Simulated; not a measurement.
**C2H4FGaO (SMILES F[CH]1O[CH2][GaH]1): density, localisation and related maps**

```yaml
atoms:
  - { symbol: F, position_ang: [1.7341, -0.2137, 1.1486] }
  - { symbol: C, position_ang: [0.9983, 0.5977, 0.2738] }
  - { symbol: O, position_ang: [0.7361, -0.0839, -0.9050] }
  - { symbol: C, position_ang: [-0.5362, -0.7528, -0.7747] }
  - { symbol: Ga, position_ang: [-0.9631, 0.4637, 0.7663] }
  - { symbol: H, position_ang: [1.6285, 1.4638, 0.0644] }
  - { symbol: H, position_ang: [-0.4015, -1.8126, -0.5379] }
  - { symbol: H, position_ang: [-1.0863, -0.6681, -1.7142] }
  - { symbol: H, position_ang: [-2.1098, 1.0058, 1.6788] }
```

Geometry: PBE0-D4/def2-TZVP.

Computed with RKS PBE0-D4/def2-TZVPP.

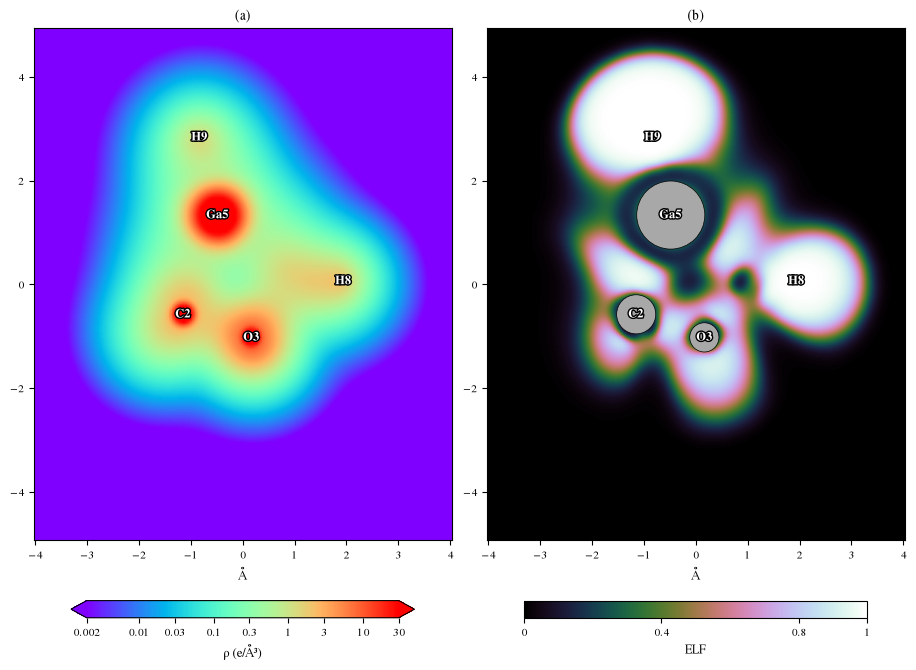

Figure 1. (a) electron density; (b) electron localisation function on the plane of atoms O3, C2 and Ga5. Grey discs cover the atomic cores in the ELF map.

What does the map show?

Atoms in the plane: C, O, Ga and H. C–O (1.39 Å): ρ is about 2.2 e/Å³ halfway, with its minimum of 1.9 e/Å³ about 0.5 Å from C; the ELF peaks at about 0.85 between the atoms, as expected for a shared but strongly polarised pair. C–Ga (2.03 Å): the density is about 0.73 e/Å³ at the midpoint; the ELF peaks at about 0.95 in the valence shell of C, 0.7 Å from its nucleus, and is about 0.60 at the midpoint. Ga–H (1.56 Å): the density is about 1 e/Å³ at the midpoint; the ELF climbs to about 1 towards the hydrogen. The ELF also peaks beside O3, away from the bonds: lone-pair regions.

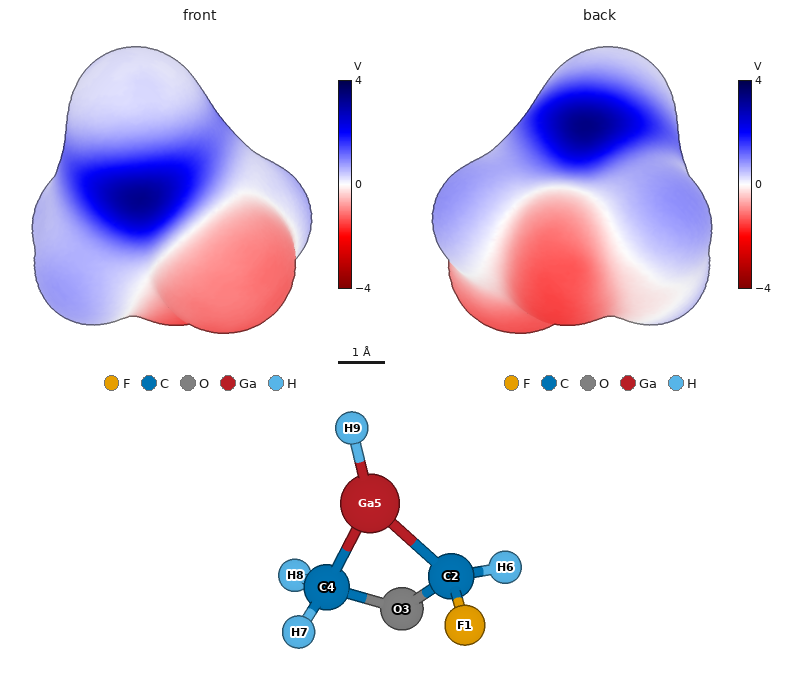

Figure 2. The molecular electrostatic potential painted on the density surface at 0.002 e/bohr³, seen from the front and from behind; the colour scale runs from red (negative) to blue (positive). The bare structure is drawn below in the same view.

Describe the electrostatic potential map.

The most negative region (about −1.5 V) lies over O3, the most positive (about +3.2 V) over Ga5. O3 is a likely acceptor of a hydrogen bond.

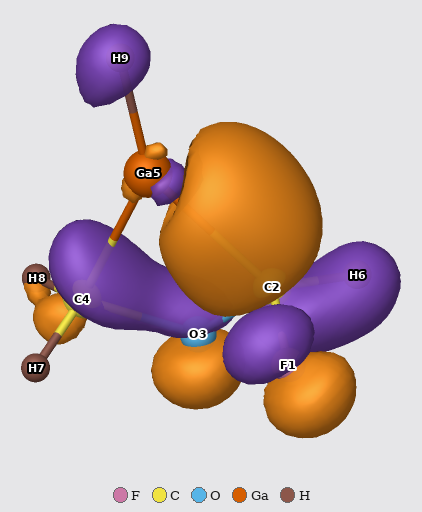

Figure 3. The HOMO at ±0.15 Å⁻³ᐟ² (orange and purple are the two phases), seen at a tilt.

Where does this orbital lie, and at what energy?

By Hirshfeld shares it lies mainly on C2 (about 30 %), Ga5 (about 25 %), F1 (about 15 %), O3 (about 10 %) and C4 (about 10 %). Its energy is −7.18 eV.

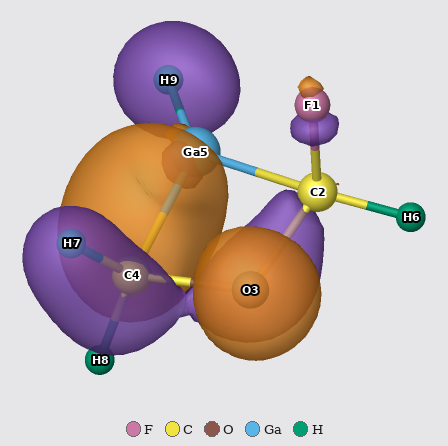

Figure 4. The HOMO−1 at ±0.15 Å⁻³ᐟ² (orange and purple are the two phases), seen at an oblique angle.

Describe this orbital and give its energy.

It lies mainly on O3 (about 30 %), C4 (about 30 %), Ga5 (about 20 %), H9 (about 10 %) and H7 (about 5 %). Its energy is −7.58 eV.

Timing: the PBE0-D4/def2-TZVPP single point behind this (9 atoms in its input) needed 3.1 s (wall time) on 4 threads of Arm Neoverse V1. Launch command: `dft run in.yaml --threads 4 --pin off --events-out ev --progress --plain --max-ram 10444MiB`. The host was shared, so the time is rough. The program was a development build.
